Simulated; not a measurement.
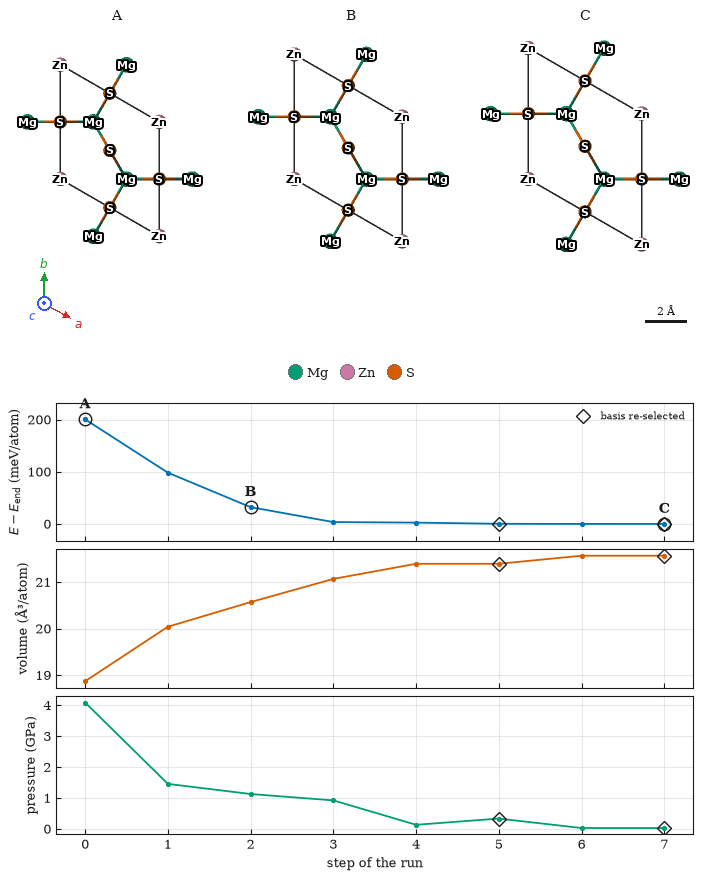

Frames of a relaxation of crystalline Mg2ZnS3 (a generated structure, set up in P6/mmm) (coarse preliminary run), marked on the history of the run. The picture is a ball-and-stick view of the cell of the calculation, seen along the c axis.

These are results of DFT PBE, scalar-relativistic, plane waves, PAW, not measurements.

The input:
```yaml
crystal:
  lattice:
    - [5.67514073, 0.0, 0.0]
    - [-2.83757037, 4.91481605, 0.0]
    - [0.0, 0.0, 4.05912752]
  atoms:
    - { symbol: Mg, position: [0.33333333, 0.66666667, 0.0] }
    - { symbol: Mg, position: [0.66666667, 0.33333333, 0.0] }
    - { symbol: Zn, position: [0.0, 0.0, 0.0] }
    - { symbol: S, position: [0.5, 0.0, 0.5] }
    - { symbol: S, position: [0.0, 0.5, 0.5] }
    - { symbol: S, position: [0.5, 0.5, 0.5] }
basis:
  ecutwfc: 420
kpoints:
  mp_grid: { grid: [6, 6, 4] }
hamiltonian:
  xc: pbe
scf:
  occupations: { method: gaussian, width: 0.1 }
  lower_state_search: "off"
output:
  forces: true
  stress: true
  eigenvalues: true
relax:
  adjacent_minimum: "off"
  f_tol: 0.04
  max_steps: 70
  cell: { stress_tol: 0.4 }
```

Command:
```bash
dft run input.yaml --threads 1 --pin off --max-ram 2560MiB --backend cpu --events-out ev --progress --plain --runs-dir out
```

Question: What happens along the run?

Answer: The energy falls by 200 meV per atom in 5 accepted moves (7 points after the start). All forces vanish by symmetry, so only the cell relaxes. The pressure goes from 4.09 to 0.03 GPa. At 2 points the geometry stayed and the basis and grid were re-selected for the new cell (energy shift of 2.3 meV per atom at most each time). The atoms keep their places relative to the cell (all moves are under 0.005 Å). The volume changes by +14.3 %, with a = b 5.675 → 6.499 Å (+14.5 %), c 4.059 → 3.537 Å (−12.9 %). Some distances before and after: S4–S5 2.838 → 3.250 Å, Mg1–S4 2.608 → 2.578 Å. Bond angles that change, for instance: Mg1–S6–Mg1 102.2° → 86.6°, Mg1–S6–Mg2 77.8° → 93.4°, S4–Mg2–S4 102.2° → 86.6°. The space group stays P6/mmm (No. 191). The run took 21 s on 1 thread of Intel(R) Xeon(R) 6975P-C (Granite Rapids) (shared host), peak memory 0.46 GiB. Energy changes below include the shifts from bases selected anew. From step 0 to 2: volume +9.0 %, energy −168 meV per atom. From step 2 to 7: volume +4.8 %, energy −32.2 meV per atom.

```json
{"step": "0", "E − E(0), meV/atom": "0.00", "pressure, GPa": "4.09", "volume, Å³/atom": "18.870", "note": ""}
{"step": "1", "E − E(0), meV/atom": "-102.19", "pressure, GPa": "1.46", "volume, Å³/atom": "20.040", "note": ""}
{"step": "2", "E − E(0), meV/atom": "-168.31", "pressure, GPa": "1.13", "volume, Å³/atom": "20.570", "note": ""}
{"step": "3", "E − E(0), meV/atom": "-196.89", "pressure, GPa": "0.92", "volume, Å³/atom": "21.068", "note": ""}
{"step": "4", "E − E(0), meV/atom": "-197.92", "pressure, GPa": "0.13", "volume, Å³/atom": "21.393", "note": ""}
{"step": "5", "E − E(0), meV/atom": "-200.20", "pressure, GPa": "0.33", "volume, Å³/atom": "21.393", "note": "same geometry, new basis"}
{"step": "6", "E − E(0), meV/atom": "-200.47", "pressure, GPa": "0.03", "volume, Å³/atom": "21.566", "note": ""}
{"step": "7", "E − E(0), meV/atom": "-200.49", "pressure, GPa": "0.03", "volume, Å³/atom": "21.566", "note": "same geometry, new basis"}
```

Limits of the set-up: the k-point mesh may be coarse for a cell with partly filled bands.
